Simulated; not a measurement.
## Group exchange: CH6N2 + C4H12Si → CH7NSi + C4H11N

Gas-phase species: CH6N2 (methylhydrazine) `CNN`, singlet; C4H12Si `CC(C)(C)[SiH3]`, singlet; CH7NSi `CN[SiH3]`, singlet; C4H11N (tert-butylamine) `CC(C)(C)N`, singlet. The partners trade NH2 for SiH3: N–NH2 and C–SiH3 bonds give way to N–SiH3 and C–NH2.

Shapes, held fixed at every level: PBE0-D4/def2-TZVP. Flexible molecules stand in one conformer, not always the lowest. Programs: an electronic-structure code. Electronic energies: no zero-point or thermal term.

```
               level                    kind  ΔE (kJ/mol)  less CCSD(T)/CBS estimate
 B3LYP-D4/def2-TZVPP           global hybrid       -156.6                       +7.4
 BHLYP-D4/def2-TZVPP           global hybrid       -164.5                       -0.5
  wB97M-V/def2-TZVPP  range-separated hybrid       -158.7                       +5.3
  wB97X-V/def2-TZVPP  range-separated hybrid       -156.2                       +7.8
        MP2/def2-SVP     perturbation theory       -161.8                       +2.2
       CCSD/def2-SVP   coupled cluster or CI       -157.4                       +6.6
     CCSD/def2-TZVPP   coupled cluster or CI       -164.8                       -0.8
CCSD(T)/CBS estimate   coupled cluster or CI       -164.0                        0.0
```

The highest level, CCSD(T)/CBS estimate, gives ΔE = -164.0 kJ/mol; the levels span -164.8 to -156.2. The column of differences is taken from that level and isn't an error. No measured value is set beside it here. The CBS estimate extrapolates MP2 from def2-TZVPP and def2-QZVPP and adds CCSD(T) − MP2 in the triple-zeta set, cores frozen.

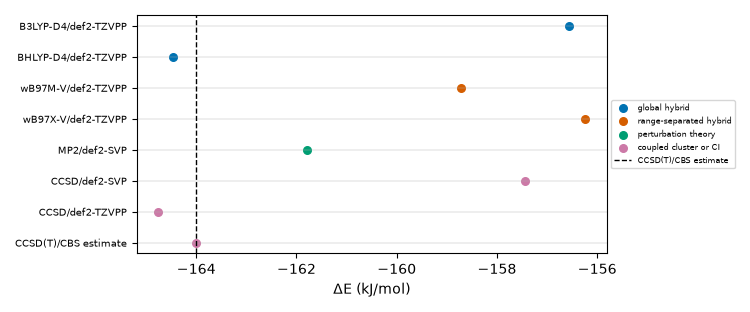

The values of the table, level by level.

Run times: 31 timed runs behind this (inputs of 9 to 17 atoms) took 1.5 s to 10 min of wall time each (median 11 s), on 2 to 4 threads of Intel Xeon 6975P-C (where recorded). For example: BHLYP-D4/def2-TZVPP single point (4 runs, 9 to 17 atoms), 1.9 to 6 s each; PBE0-D4/def2-TZVP vibrational analysis (3 runs, 9 to 16 atoms), 61 s to 5.1 min each. Each time covers all that its run computed. Some hosts were shared, and the program was a development build.
